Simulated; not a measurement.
# Single-point calculation, with input and output: SiN2H4

The run: single-point calculation of SiN2H4. Method and program: BLYP/def2-SVP, RKS.

The geometry was optimised with PBE0/def2-SVP.

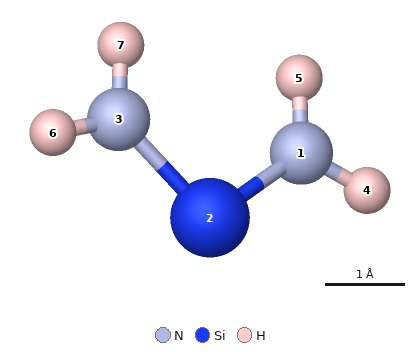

The structure as given in the input (ball-and-stick view, seen at a tilt; atoms are numbered from 1 in the order of the input). Bond lengths as drawn: H–N 1.01 to 1.02 Å and N–Si 1.73 Å.

Results in brief

```tsv
quantity	value
outcome	converged
total energy	−401.213155 hartree
basis functions	66
SCF solution under orbital rotations	stable
hardware	1 thread of Arm Neoverse V1, 24 GiB of memory available, shared host
wall time	1.3 s
peak memory	0.088 GiB
```

Input
```yaml
crystal:
  periodic: [false, false, false]
  atoms:
    - {symbol: "N", position_ang: [-0.723276, 1.021195, -0.408843]}
    - {symbol: Si, position_ang: [0.564522, -0.087405, -0.724965]}
    - {symbol: "N", position_ang: [0.769391, -0.772863, 0.848400]}
    - {symbol: H, position_ang: [-1.092268, 1.600805, -1.153601]}
    - {symbol: H, position_ang: [-1.201540, 1.193646, 0.470982]}
    - {symbol: H, position_ang: [1.473887, -1.483508, 1.007827]}
    - {symbol: H, position_ang: [0.256084, -0.557870, 1.698600]}
basis:
  gaussian:
    orbitals: def2-SVP
hamiltonian:
  xc: {name: BLYP}
```

Launch command:
```bash
dft run molecule.yaml --threads 1 --pin off --max-ram 3480MiB --events-out events.jsonl --progress --plain --runs-dir runs
```

The program's output
```
Functional definition: BLYP
  name "BLYP"
  parameter beta = 0.0042
  parameter a = 0.04918
  parameter b = 0.132
  parameter c = 0.2533
  parameter d = 0.349
  exchange = b88_x(beta = beta)
  correlation = lyp_c(a = a, b = b, c = c, d = d)
772 factors; their error is unknown
mean field evaluation 1: about -10901.5443 eV, gradient 8.9e1 eV
mean field evaluation 2: about -10849.2563 eV, gradient 1.6e2 eV
mean field evaluation 4: about -10917.4467 eV, gradient 7.0e0 eV
mean field evaluation 8: about -10917.6205 eV, gradient 3.3e-2 eV
mean field evaluation 16: about -10917.5658 eV, gradient 3.5e-5 eV
mean field -10917.56583011 eV, -401.2131440646 hartree, gradient 3.5e-5 eV, S^2 0.000000; 0 other end points of the search recorded, 0 dependent functions left out
reference -10917.56612016 eV, -401.2131547238 hartree; 16, 16 occupied and 50, 50 virtual orbitals, 772 factors
Total energy: -10917.56612016 eV, -401.2131547238 hartree
```
